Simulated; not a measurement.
# Magnetic starts on NiTe in the NiAs structure

Several magnetic starts are tried on NiTe in the NiAs structure.

Program: an electronic-structure code. Level of theory: PBEsol with U = 4.8 eV on Ni d, ortho-atomic projectors; plane waves, U on orthogonalised atomic orbitals unless named otherwise, collinear spin, no spin–orbit coupling. Results are calculated unless marked as measured.

**1. The starting structure**

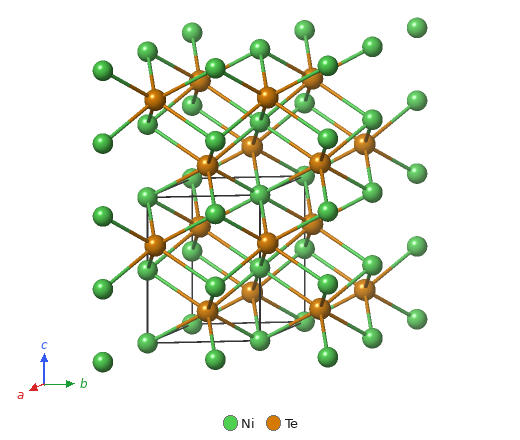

The starting structure, seen slightly off an axis (nickel green, tellurium orange). 2×2×2 cells are drawn. Bonds to atoms that aren't drawn are left out. Some periodic images of atoms are drawn too.

As a file:

```cif
data_structure
_symmetry_space_group_name_H-M 'P 1'
_symmetry_Int_Tables_number 1
_cell_length_a 3.9483
_cell_length_b 3.9483
_cell_length_c 5.1646
_cell_angle_alpha 90.000
_cell_angle_beta 90.000
_cell_angle_gamma 120.000
_cell_volume 69.73
loop_
_atom_site_label
_atom_site_type_symbol
_atom_site_fract_x
_atom_site_fract_y
_atom_site_fract_z
_atom_site_occupancy
Ni1 Ni 0.00000 0.00000 0.00000 1
Ni2 Ni 0.00000 0.00000 0.50000 1
Te3 Te 0.33333 0.66667 0.25000 1
Te4 Te 0.66667 0.33333 0.75000 1
```

This cell was built for the study (NiAs prototype, lattice guessed from radii), not taken from an experiment; the compound need not form in this structure.

The cell was relaxed beforehand under PBEsol with U = 6 eV on Ni d, ortho-atomic projectors, from parallel moments.

**2. Which atoms carry moments**

One run in the crystal's own cell, under PBEsol with U = 4.8 eV on Ni d, ortho-atomic projectors, shows which elements keep a moment. Transition or f elements with 0.3 μB or more enter the spin model; moments induced on other atoms do not.

File input.yaml:

```yaml
crystal:
  lattice:
    - [3.948340984, 2.882e-05, 0.0]
    - [-1.974195451, 3.419349185, 0.0]
    - [0.0, 0.0, 5.164649046]
  atoms:
    - { symbol: Ni, position: [0.0, 0.0, 0.0], spin: 2.0 }
    - { symbol: Ni, position: [0.0, 0.0, 0.5], spin: 2.0 }
    - { symbol: Te, position: [0.333333333, 0.666666667, 0.25] }
    - { symbol: Te, position: [0.666666667, 0.333333333, 0.75] }
magnetization:
  spin_polarized: true
kpoints:
  mp_grid: { grid: [8, 8, 5] }
hamiltonian:
  xc: pbesol
  hubbard:
    sites: [{ species: Ni, l: d, u_eff: 4.8 }]
    projectors: ortho-atomic
scf:
  occupations: { method: fermi_dirac, width: 0.05 }
output:
  eigenvalues: true
```

Command:

```sh
$ dft run input.yaml --threads 4 --pin off --max-ram 8192MiB --backend cpu --events-out ev --progress --plain --runs-dir out
```

Numbers of over 12 decimals in the logs are rounded to 6 here.

Log:

```text
Engine: dft, aarch64-unknown-linux-gnu
Pseudopotentials: kind: paw
Pseudopotential: Ni, paw, valence charge 18, recommended cutoff 420 eV (normal), Ni.paw
Pseudopotential: Te, paw, valence charge 16, recommended cutoff 420 eV (normal), Te.paw
Functional definition: PBEsol
  exchange = pbesol_x
  correlation = pbesol_c
Crystal: 4 atoms, lattice volume = 69.727 Å³
Basis set: ecut = 420 eV, 1385 PW (Γ)
Bands: 44, of which v1, the nominal top of the filled ones, is band 34 counted from 1 (33 counted from 0)
Symmetry: 24 space group operations
Space group: P63/mmc (ITA 194), of the structure as read, at distance tolerance 4.1e-5 Å
Magnetic group: BNS 194.263 (UNI 1493), of the structure as read, at distance tolerance 4.1e-5 Å
k-points: 30 of 320
Non-local potential: Ni, projectors of the file, l = 0: 3, l = 1: 2, l = 2: 3, l = 3: 1
Non-local potential: Te, projectors of the file, l = 0: 2, l = 1: 2, l = 2: 2, l = 3: 2
PAW form: soft (Blöchl's): semilocal exchange-correlation on the pseudo side does not see the compensation charge
PAW frozen core: Ni, regenerated for the run's functional, and the local potential with it (the file was generated under x = pbe(κ = 0.804, μ = 0.219515), c = pbe(β = 0.066725))
PAW frozen core: Te, regenerated for the run's functional, and the local potential with it (the file was generated under x = pbe(κ = 0.804, μ = 0.219515), c = pbe(β = 0.066725))
PAW one-centre angular grid: Ni, 590 points (default); XC on 64 Gauss nodes
PAW one-centre angular grid: Te, 590 points (default); XC on 64 Gauss nodes
Initial density: superposition of atomic densities (chi_scale 0.1, normalization cell)
Starting moments: Σ|m| = 4 μB on 2 of 4 sites
Initial wavefunctions: pseudopotential atomic-orbital guess
Functional: x = pbesol(κ = 0.804, μ = 0.123457), c = pbesol(β = 0.046)
SCF iter   1: F=—  HF=-25411.084206 eV  |F-HF|=—  |Δ(HF+E_count)|=         —  Δρ=2.19e-1 (↑3.51e-2 ↓2.19e-1)  dr2=2.55e1  dr2_m=9.58e0  M=0.645 μB ∫|m|=0.812 μB  β_m=0.30  ethr=3.10e-3  ⟨swp⟩=7.5  Hψ=10570  notcnv=0  defer=9
preconditioner: auto → Kerker (q_TF=auto, 2.717 Å⁻¹)  [metal: Δε(μ)=0.006 eV  Ē_g=11.655 eV  σ=0.050 eV  W_gap=0.03  n_scr=22 (ndim 8)  ℏωp=25.2 eV  f_vac=0.000  D(μ)=1.27/eV (n_scr^D=2)]
spin=Collinear: Kerker preconditioning applied to the charge; magnetization (m = ρ↑ − ρ↓) channel mixes plain (no charge-response kernel on spin).
SCF iter   2: F=—  HF=-25409.697194 eV  |F-HF|=—  |Δ(HF+E_count)|=    1.39e0  Δρ=7.81e-2 (↑6.91e-2 ↓7.81e-2)  dr2=2.49e0  dr2_m=3.21e0  M=0.948 μB ∫|m|=1.161 μB  β_m=0.30  ethr=3.10e-3  ⟨swp⟩=3.1  Hψ=6043  notcnv=0  defer=156
[...]
SCF 1 converged in 20 iterations: F = -25409.940902 eV  dr2 = 1.15e-10
[...]
Symmetry: 1 space group operations
k-points: 162 of 320 (time reversal used)
[...]
spin=Collinear: Kerker preconditioning applied to the charge; magnetization (m = ρ↑ − ρ↓) channel mixes plain (no charge-response kernel on spin).
[...]
an SCF from ferromagnetic starting moments (2.00, 2.00, 0.00, 0.00 Bohr magnetons, atom by atom) was given up at its iteration 8, 0.49 meV above the state that the run had reached, since its moments had collapsed: that state stands; the SCF set out from the atoms and, under a Hubbard term, can stand on another filling of the shells than the run's state, so that by this SCF it is not known whether that order lies lower
WARN: the starting moments were not kept: the SCF closed with an absolute magnetisation of 3.6e-5 μB, where they sum to 4 μB in size (2 sites). That is at most 0.1 of that sum. Measured as dr2_m measures the in/out step, that magnetisation stands 1.0e-9 eV from none, at or under the dr2_threshold of 1.0e-7 eV: it is no larger than a step whose dr2_m would equal this threshold. The system may hold no moment; this SCF  [...]
SCF converged after 20 iterations
Magnetization: -0.0000 μB (34.0000 up, 34.0000 down)
Absolute magnetization: 0.0000 μB (∫|ρ↑−ρ↓|, with the PAW one-centre terms)
Spin contamination: 0.0000 ħ² per cell (⟨S²⟩ above its minimum at these occupations)
Per-site moments (μB) at R_I (Å): [(-1.3525901628349911e-5, 1.065209), (-1.3525901628473796e-5, 1.065209), (-2.0672544155192753e-6, 1.080684), (-2.067254415446731e-6, 1.080684)]
Free energy (F): -25409.940902 eV
Harris-Foulkes:  -25409.940902 eV  (|F-HF|=0.00e0)
Internal energy: -25409.919642 eV  (E = F + TS)
E sigma→0 (E₀):  -25409.930272 eV
Entropy (-TS):   -0.021260 eV (-5.315 meV/atom)
Fermi energy:    15.414674 eV
--- Per-component energies (eV) ---
  E_band       = -997.050829
  E_kinetic    = 943.061379
  E_local      = -10171.360333  (includes V_loc(G=0)·N_el)
  E_nonlocal   = 683.908483
  E_hartree    = 4931.562319
  E_xc         = -417.588365
  E_vxc        = -429.621254  (∫ρ·V_xc dr)
  E_hubbard    = 3.662713  (on-site DFT+U / exact-exchange correction)
  E_vhub       = -36.532873  (the Hubbard potential's part of the band-sum identity)
  E_paw        = -12382.764574  (= ΣΔE_a)
  E_vpaw       = -1849.632182  (= ΣTr[D̂ρ^β])
  E_aug_tail   = 0.000682  (compensation charges beyond the density's cutoff)
  E_ewald      = -9001.546155
  E_core_change = 1.144208  (= ΣΔE_core)
  E_smearing   = -0.021260  (= −TS)
  E_closure    = 0.000000  (closes the sum)
  Σ components = -25409.940902   (vs F -25409.940902, Δ=0.00e0)
--- Band table (eV; the first three rows and the last of 60) ---
  k-point 0 ↑: bands = [... 30 lower, 14.5022, 14.5022, 14.6863, 16.7681, 16.7681, 17.0299, 17.5695, 19.5431, ... 6 higher]
  k-point 1 ↑: bands = [... 30 lower, 14.3557, 15.0911, 15.0911, 16.0014, 16.7123, 16.7123, 18.0648, 20.0243, ... 6 higher]
  k-point 2 ↑: bands = [... 30 lower, 13.8631, 14.3746, 15.9176, 15.9176, 16.4755, 16.4755, 19.2287, 20.2654, ... 6 higher]
  k-point 29 ↓: bands = [... 30 lower, 13.1178, 13.1297, 13.5381, 13.7419, 17.0778, 17.6763, 20.6579, 21.2440, ... 6 higher]
Occupation matrices written to <dir>
```

Elapsed: 28 s, on 4 threads of Arm Neoverse V1, shared host; peak memory 1 GiB; 1.8 min of CPU time.

No atom keeps a moment above 0.05 μB.

The run ends non-magnetic; no element reaches 0.3 μB.

**3. Parallel+ start**

The parallel start is run again with a narrower occupation width, which is kinder to small moments.

input.yaml: that of step 2 with these lines changed.

```diff
@@ -20,3 +20,3 @@
 scf:
-  occupations: { method: fermi_dirac, width: 0.05 }
+  occupations: { method: fermi_dirac, width: 0.04 }
 output:
```

Log:

```text
[...]
Crystal: 4 atoms, lattice volume = 69.727 Å³
Basis set: ecut = 420 eV, 1385 PW (Γ)
Bands: 44, of which v1, the nominal top of the filled ones, is band 34 counted from 1 (33 counted from 0)
[... 1 set-up line left out ...]
[...]
k-points: 30 of 320
[...]
Starting moments: Σ|m| = 4 μB on 2 of 4 sites
[...]
SCF iter   1: F=—  HF=-25411.082278 eV  |F-HF|=—  |Δ(HF+E_count)|=         —  Δρ=2.19e-1 (↑3.51e-2 ↓2.19e-1)  dr2=2.55e1  dr2_m=9.57e0  M=0.646 μB ∫|m|=0.813 μB  β_m=0.30  ethr=3.10e-3  ⟨swp⟩=7.5  Hψ=10552  notcnv=0  defer=4
[...]
SCF iter  20: F=-25409.937034 eV  HF=-25409.937034 eV  |F-HF|=4.37e-11  |Δ(HF+E_count)|=  6.91e-10  Δρ=4.81e-7 (↑3.01e-7 ↓4.81e-7)  dr2=2.80e-10  dr2_m=6.06e-11  M=-0.000 μB ∫|m|=0.000 μB  ethr=6.14e-12  ⟨swp⟩=1.1  Hψ=6268  notcnv=0
SCF 1 converged in 20 iterations: F = -25409.937034 eV  dr2 = 2.80e-10
[...]
[... 1 set-up line left out ...]
k-points: 162 of 320 (time reversal used)
[...]
SCF converged after 20 iterations
Magnetization: -0.0000 μB (34.0000 up, 34.0000 down)
Absolute magnetization: 0.0000 μB (∫|ρ↑−ρ↓|, with the PAW one-centre terms)
[...]
Per-site moments (μB) at R_I (Å): [(-1.721721129528797e-5, 1.065209), (-1.7217211295217727e-5, 1.065209), (-2.5548494737661158e-6, 1.080684), (-2.5548494736681636e-6, 1.080684)]
Free energy (F): -25409.937034 eV
[...]
Internal energy: -25409.923136 eV  (E = F + TS)
E sigma→0 (E₀):  -25409.930085 eV
Entropy (-TS):   -0.013898 eV (-3.474 meV/atom)
Fermi energy:    15.414653 eV
[...]
--- Band table (eV; the first three rows and the last of 60) ---
  k-point 0 ↑: bands = [... 30 lower, 14.5021, 14.5021, 14.6874, 16.7682, 16.7682, 17.0296, 17.5695, 19.5433, ... 6 higher]
  k-point 1 ↑: bands = [... 30 lower, 14.3567, 15.0912, 15.0912, 16.0011, 16.7124, 16.7124, 18.0648, 20.0245, ... 6 higher]
  k-point 2 ↑: bands = [... 30 lower, 13.8638, 14.3745, 15.9177, 15.9177, 16.4756, 16.4756, 19.2288, 20.2657, ... 6 higher]
  k-point 29 ↓: bands = [... 30 lower, 13.1183, 13.1302, 13.5385, 13.7422, 17.0778, 17.6763, 20.6579, 21.2440, ... 6 higher]
Occupation matrices written to <dir>
```

It took 27 s on 4 threads; peak memory 1 GiB.

No atom keeps a moment above 0.05 μB.

The run ends non-magnetic.

**4. Compensated +− start**

Some crystals lose a parallel moment but keep an opposed one, so this pattern is tried.

input.yaml, the sections that differ from step 3:

```yaml
crystal:
  lattice:
    - [3.948340984, 2.882e-05, 0.0]
    - [-1.974195451, 3.419349185, 0.0]
    - [0.0, 0.0, 5.164649046]
  atoms:
    - { symbol: Ni, position: [0.0, 0.0, 0.0], spin: 2.0 }
    - { symbol: Ni, position: [0.0, 0.0, 0.5], spin: -2.0 }
    - { symbol: Te, position: [0.333333333, 0.666666667, 0.25] }
    - { symbol: Te, position: [0.666666667, 0.333333333, 0.75] }
output:
  eigenvalues: true
  write_density: true
  write_potential: true
  elf: true
  volumetric_format: npy
# magnetization, kpoints, hamiltonian, scf: as in step 3
```

Log:

```text
[...]
Crystal: 4 atoms, lattice volume = 69.727 Å³
Basis set: ecut = 420 eV, 1385 PW (Γ)
Bands: 44, of which v1, the nominal top of the filled ones, is band 34 counted from 1 (33 counted from 0)
Symmetry: 12 space group operations
[...]
k-points: 40 of 320
[...]
Starting moments: Σ|m| = 4 μB on 2 of 4 sites
[...]
k-point 1 ↑: bands = [... 30 lower, 14.3567, 15.0911, 15.0911, 16.0011, 16.7123, 16.7123, 18.0648, 20.0245, ... 6 higher]
  k-point 2 ↑: bands = [... 30 lower, 13.8638, 14.3745, 15.9176, 15.9176, 16.4755, 16.4755, 19.2288, 20.2656, ... 6 higher]
  k-point 39 ↓: bands = [... 30 lower, 13.1183, 13.1301, 13.5385, 13.7422, 17.0778, 17.6763, 20.6578, 21.2440, ... 6 higher]
Occupation matrices written to <dir>
[key lines of the parts left out:]
SCF converged after 25 iterations
Magnetization: 0.0000 μB (34.0000 up, 34.0000 down)
Free energy (F): -25409.937034 eV
Fermi energy:    15.414630 eV
```

It took 48 s on 4 threads; peak memory 1 GiB.

No atom keeps a moment above 0.05 μB.

The run ends non-magnetic.

**5. Compensated q=(0,1/2,0) +−−+ start**

Some crystals lose a parallel moment but keep an opposed one, so this pattern is tried.

input.yaml, the sections that differ from step 4:

```yaml
crystal:
  lattice:
    - [3.948340984, 2.882e-05, 0.0]
    - [-3.948390902, 6.83869837, 0.0]
    - [0.0, 0.0, 5.164649046]
  atoms:
    - { symbol: Ni, position: [0.0, 0.0, 0.0], spin: 2.0 }
    - { symbol: Ni, position: [0.0, 0.5, 0.0], spin: -2.0 }
    - { symbol: Ni, position: [0.0, 0.0, 0.5], spin: -2.0 }
    - { symbol: Ni, position: [0.0, 0.5, 0.5], spin: 2.0 }
    - { symbol: Te, position: [0.333333333, 0.3333333335, 0.25] }
    - { symbol: Te, position: [0.333333333, 0.8333333335, 0.25] }
    - { symbol: Te, position: [0.666666667, 0.1666666665, 0.75] }
    - { symbol: Te, position: [0.666666667, 0.6666666665, 0.75] }
kpoints:
  mp_grid: { grid: [8, 4, 5] }
output:
  eigenvalues: true
# magnetization, hamiltonian, scf: as in step 4
```

Log:

```text
[...]
Crystal: 8 atoms, lattice volume = 139.454 Å³
Basis set: ecut = 420 eV, 2735 PW (Γ)
Bands: 87, of which v1, the nominal top of the filled ones, is band 68 counted from 1 (67 counted from 0)
Symmetry: 8 space group operations
[...]
k-points: 39 of 160
[...]
Starting moments: Σ|m| = 8 μB on 4 of 8 sites
[...]
k-point 1 ↑: bands = [... 64 lower, 14.5122, 15.0911, 15.0911, 16.0011, 16.2798, 16.7124, 16.7124, 16.7308, ... 15 higher]
  k-point 2 ↑: bands = [... 64 lower, 14.3745, 15.3264, 15.3781, 15.9176, 15.9176, 16.3416, 16.4756, 16.4756, ... 15 higher]
  k-point 38 ↓: bands = [... 64 lower, 13.6680, 13.6680, 13.9170, 13.9170, 16.5511, 16.5511, 17.6838, 17.6838, ... 15 higher]
Occupation matrices written to <dir>
[key lines of the parts left out:]
SCF converged after 20 iterations
Magnetization: 0.0000 μB (68.0000 up, 68.0000 down)
Free energy (F): -50819.874067 eV
Fermi energy:    15.414639 eV
```

It took 1.9 min on 4 threads; peak memory 1.8 GiB.

No atom keeps a moment above 0.05 μB.

The run ends non-magnetic.

**6. What came out**

```json
{
 "start “parallel ++”": "non-magnetic",
 "start “compensated +−”": "non-magnetic",
 "start “compensated q=(0,1/2,0) +−−+”": "non-magnetic"
}
```

**Reading.** NiTe in the NiAs structure keeps no moment at this level from any start that finished. The cell was built from a prototype and relaxed; a distortion that needs a larger cell, or another structure that the compound may prefer, is not captured.

[Logs and program files are shortened in this print: banners, set-up blocks, solver, clock and traceback lines can be left out without a mark of their own.]

[Logs are printed without paths, hosts, clocks, repeated set-up lines and the standing remarks that a program may print on its own settings, such as how far it seeks lower states.]

[Hosts, paths, dates, database ids (printed as entryN), source tags and the programs' standing remarks are cut or masked in the printed files.]

[Where a cell is said to come from a database of computed structures, the database is the Materials Project.]
